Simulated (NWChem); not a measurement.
# Excited-state calculation of AsH3 (part 1 of 2)

AsH3, computed with CC2/6-31G, RHF (NWChem 7.3.0).

The geometry comes from this level: GFN2-xTB.

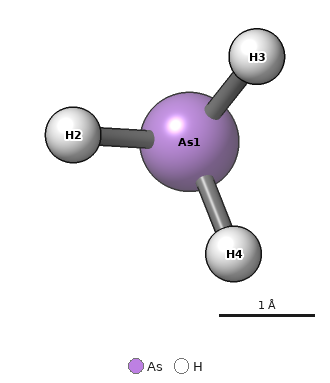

Figure 1. The structure (ball-and-stick view, seen at a tilt; atoms are numbered from 1 in the order of the input).

### Input
```
start struct
memory stack 880 mb heap 220 mb global 1100 mb
charge 0
geometry noautosym nocenter noautoz
 As      -0.004370       0.005540       0.655970
 H        1.216520      -0.029700      -0.207950
 H       -0.582780       1.061080      -0.232340
 H       -0.629370      -1.036930      -0.215680
end
basis spherical bse
 * library 6-31G
end
scf
 maxiter 60
 direct
end
tce
 scf
 cc2
 freeze core 9
 maxiter 100
 nroots 2
end
task tce energy
```

Run on 1 thread of Intel Xeon @ 3.00GHz (Skylake/Cascade Lake), 64 GiB of memory available, shared host.

Launch command:
```bash
nwchem struct.nw > struct.out
```

### Output
```
Northwest Computational Chemistry Package (NWChem) 7.3.0
             --------------------------------------------------------

           Job information
           ---------------

    nwchem branch   = 7.3.0
    use scalapack   = T
    input           = struct.nw
    prefix          = struct.
    data base       = ./struct.db
    status          = startup
    nproc           =        1

           Memory information
           ------------------

    heap     =     28835840 doubles =      220.0 Mbytes
    stack    =    115343357 doubles =      880.0 Mbytes
    global   =    144179200 doubles =     1100.0 Mbytes (distinct from heap & stack)
    total    =    288358397 doubles =     2200.0 Mbytes
    verify   = yes
    hardfail = no

           Directory information
           ---------------------

  0 permanent = .
  0 scratch   = .

                                NWChem Input Module
                                -------------------

 Scaling coordinates for geometry "geometry" by  1.889725989
 (inverse scale =  0.529177249)

                             Geometry "geometry" -> ""
                             -------------------------

 Output coordinates in angstroms (scale by  1.889725989 to convert to a.u.)

  No.       Tag          Charge          X              Y              Z
 ---- ---------------- ---------- -------------- -------------- --------------
    1 As                  33.0000    -0.00437000     0.00554000     0.65597000
    2 H                    1.0000     1.21652000    -0.02970000    -0.20795000
    3 H                    1.0000    -0.58278000     1.06108000    -0.23234000
    4 H                    1.0000    -0.62937000    -1.03693000    -0.21568000

      Atomic Mass
      -----------

      As                74.921600
      H                  1.007825

 Effective nuclear repulsion energy (a.u.)      35.7767608626

            Nuclear Dipole moment (a.u.)
            ----------------------------
        X                 Y               Z
 ---------------- ---------------- ----------------
    -0.2642592822     0.3349917260    39.6673138153

            XYZ format geometry
            -------------------
     4
 geometry
 As                   -0.00437000     0.00554000     0.65597000
 H                     1.21652000    -0.02970000    -0.20795000
 H                    -0.58278000     1.06108000    -0.23234000
 H                    -0.62937000    -1.03693000    -0.21568000

 ==============================================================================
                                internuclear distances
 ------------------------------------------------------------------------------
       center one      |      center two      | atomic units |  angstroms
 ------------------------------------------------------------------------------
    2 H                |   1 As               |     2.82713  |     1.49605
    3 H                |   1 As               |     2.82690  |     1.49593
    4 H                |   1 As               |     2.82648  |     1.49571
 ------------------------------------------------------------------------------
                         number of included internuclear distances:          3
 ==============================================================================

 ==============================================================================
                                 internuclear angles
 ------------------------------------------------------------------------------
        center 1       |       center 2       |       center 3       |  degrees
 ------------------------------------------------------------------------------
    2 H                |   1 As               |   3 H                |    89.38
    2 H                |   1 As               |   4 H                |    89.32
    3 H                |   1 As               |   4 H                |    89.09
 ------------------------------------------------------------------------------
                            number of included internuclear angles:          3
 ==============================================================================

 Summary of "ao basis" -> "" (spherical)
 ------------------------------------------------------------------------------
       Tag                 Description            Shells   Functions and Types
 ---------------- ------------------------------  ------  ---------------------
 *                           6-31G                    on all atoms

                      Basis "ao basis" -> "ao basis" (spherical)
                      -----
  [basis functions not shown]

 Summary of "ao basis" -> "ao basis" (spherical)
 ------------------------------------------------------------------------------
       Tag                 Description            Shells   Functions and Types
 ---------------- ------------------------------  ------  ---------------------
 As                          6-31G                  11       27   5s4p2d
 H                           6-31G                   2        2   2s

                                 NWChem SCF Module
                                 -----------------

  ao basis        = "ao basis"
  functions       =    33
  atoms           =     4
  closed shells   =    18
  open shells     =     0
  charge          =   0.00
  wavefunction    = RHF
  input vectors   = atomic
  output vectors  = ./struct.movecs
  use symmetry    = F
  symmetry adapt  = F

 Summary of "ao basis" -> "ao basis" (spherical)
 ------------------------------------------------------------------------------
       Tag                 Description            Shells   Functions and Types
 ---------------- ------------------------------  ------  ---------------------
 As                          6-31G                  11       27   5s4p2d
 H                           6-31G                   2        2   2s

 Forming initial guess at       0.1s

      Superposition of Atomic Density Guess
      -------------------------------------

 Sum of atomic energies:       -2235.29598060

      Non-variational initial energy
      ------------------------------

 Total energy =   -2235.545690
 1-e energy   =   -3186.955563
 2-e energy   =     915.633112
 HOMO         =      -0.314182
 LUMO         =       0.091659

 Starting SCF solution at       0.4s

 ----------------------------------------------
         Quadratically convergent ROHF

 Convergence threshold     :          1.000E-04
 Maximum no. of iterations :           60
 Final Fock-matrix accuracy:          1.000E-07
 ----------------------------------------------

              iter       energy          gnorm     gmax       time
             ----- ------------------- --------- --------- --------
                 1    -2235.5405961069  2.76D-01  1.16D-01      0.6
                 2    -2235.5508690996  6.20D-02  2.16D-02      0.9
                 3    -2235.5514760440  3.47D-03  2.39D-03      1.7
                 4    -2235.5514786808  6.24D-06  2.47D-06      3.1

       Final RHF  results
       ------------------

         Total SCF energy =  -2235.551478680811
      One-electron energy =  -3187.603887253581
      Two-electron energy =    916.275647710137
 Nuclear repulsion energy =     35.776760862633

        Time for solution =      2.7s

             Final eigenvalues
             -----------------

              1
    1 -432.5397
    2  -56.2961
    3  -50.1439
    4  -50.1439
    5  -50.1431
    6   -8.0163
    7   -5.8717
    8   -5.8717
    9   -5.8675
   10   -2.0832
   11   -2.0832
   12   -2.0789
   13   -2.0789
   14   -2.0763
   15   -0.8531
   16   -0.4969
   17   -0.4963
   18   -0.3855
   19    0.1447
   20    0.1451
   21    0.2474
   22    0.3326
   23    0.3710
   24    0.3712
   25    0.4628
   26    1.1360
   27    1.1370
   28    1.2709

                       ROHF Final Molecular Orbital Analysis
                       -------------------------------------

 Vector    9  Occ=2.000000D+00  E=-5.867458D+00
              MO Center= -4.4D-03,  5.6D-03,  6.6D-01, r^2= 1.3D-01
   Bfn.  Coefficient  Atom+Function         Bfn.  Coefficient  Atom+Function
  ----- ------------  ---------------      ----- ------------  ---------------
     9      1.070088  1 As pz                 5     -0.398469  1 As pz

 Vector   10  Occ=2.000000D+00  E=-2.083192D+00
              MO Center= -4.2D-03,  5.6D-03,  6.6D-01, r^2= 1.5D-01
   Bfn.  Coefficient  Atom+Function         Bfn.  Coefficient  Atom+Function
  ----- ------------  ---------------      ----- ------------  ---------------
    18      0.725660  1 As d -2              23      0.401313  1 As d -2
    19      0.163794  1 As d -1

 Vector   11  Occ=2.000000D+00  E=-2.083184D+00
              MO Center= -4.5D-03,  5.5D-03,  6.6D-01, r^2= 1.5D-01
   Bfn.  Coefficient  Atom+Function         Bfn.  Coefficient  Atom+Function
  ----- ------------  ---------------      ----- ------------  ---------------
    22      0.727924  1 As d  2              27      0.402563  1 As d  2
    21      0.152603  1 As d  1

 Vector   12  Occ=2.000000D+00  E=-2.078948D+00
              MO Center= -3.6D-03,  5.7D-03,  6.6D-01, r^2= 1.5D-01
   Bfn.  Coefficient  Atom+Function         Bfn.  Coefficient  Atom+Function
  ----- ------------  ---------------      ----- ------------  ---------------
    21      0.725620  1 As d  1              26      0.400571  1 As d  1
    22     -0.156300  1 As d  2

 Vector   13  Occ=2.000000D+00  E=-2.078936D+00
              MO Center= -5.2D-03,  5.4D-03,  6.6D-01, r^2= 1.5D-01
   Bfn.  Coefficient  Atom+Function         Bfn.  Coefficient  Atom+Function
  ----- ------------  ---------------      ----- ------------  ---------------
    19      0.723076  1 As d -1              24      0.399164  1 As d -1
    18     -0.167034  1 As d -2

 Vector   14  Occ=2.000000D+00  E=-2.076250D+00
              MO Center= -4.4D-03,  5.6D-03,  6.6D-01, r^2= 1.5D-01
   Bfn.  Coefficient  Atom+Function         Bfn.  Coefficient  Atom+Function
  ----- ------------  ---------------      ----- ------------  ---------------
    20      0.748204  1 As d  0              25      0.412532  1 As d  0

 Vector   15  Occ=2.000000D+00  E=-8.531304D-01
              MO Center= -1.8D-03,  1.8D-03,  2.3D-01, r^2= 1.4D+00
   Bfn.  Coefficient  Atom+Function         Bfn.  Coefficient  Atom+Function
  ----- ------------  ---------------      ----- ------------  ---------------
    10      0.662625  1 As s                  6     -0.336315  1 As s

 Vector   16  Occ=2.000000D+00  E=-4.969149D-01
              MO Center=  3.7D-01,  6.5D-02,  1.2D-01, r^2= 2.0D+00
   Bfn.  Coefficient  Atom+Function         Bfn.  Coefficient  Atom+Function
  ----- ------------  ---------------      ----- ------------  ---------------
    11      0.465382  1 As px                29      0.367519  2 H  s
    28      0.274181  2 H  s                 31     -0.215163  3 H  s
     7     -0.206659  1 As px                30     -0.160379  3 H  s
    33     -0.153240  4 H  s

 Vector   17  Occ=2.000000D+00  E=-4.962669D-01
              MO Center= -3.7D-01, -6.3D-02,  1.1D-01, r^2= 2.0D+00
   Bfn.  Coefficient  Atom+Function         Bfn.  Coefficient  Atom+Function
  ----- ------------  ---------------      ----- ------------  ---------------
    12      0.465478  1 As py                33     -0.336821  4 H  s
    31      0.300831  3 H  s                 32     -0.250964  4 H  s
    30      0.224198  3 H  s                  8     -0.206671  1 As py

 Vector   18  Occ=2.000000D+00  E=-3.855358D-01
              MO Center= -6.4D-03,  7.8D-03,  9.3D-01, r^2= 2.0D+00
   Bfn.  Coefficient  Atom+Function         Bfn.  Coefficient  Atom+Function
  ----- ------------  ---------------      ----- ------------  ---------------
    13      0.556413  1 As pz                10     -0.415979  1 As s
    17      0.254995  1 As pz                 9     -0.236867  1 As pz
    14      0.232010  1 As s                  6      0.175054  1 As s

 Vector   19  Occ=0.000000D+00  E= 1.447495D-01
              MO Center=  3.8D-02,  1.4D-02,  7.2D-01, r^2= 4.0D+00
   Bfn.  Coefficient  Atom+Function         Bfn.  Coefficient  Atom+Function
  ----- ------------  ---------------      ----- ------------  ---------------
    16      1.179985  1 As py                33      0.981050  4 H  s
    31     -0.877459  3 H  s                 12      0.321905  1 As py
```

The NWChem run behind this (4 atoms in its input) took 6 s of wall time on one thread of Intel Xeon Platinum 8275CL (Skylake/Cascade Lake). The machine was shared with other jobs, which can slow a run.
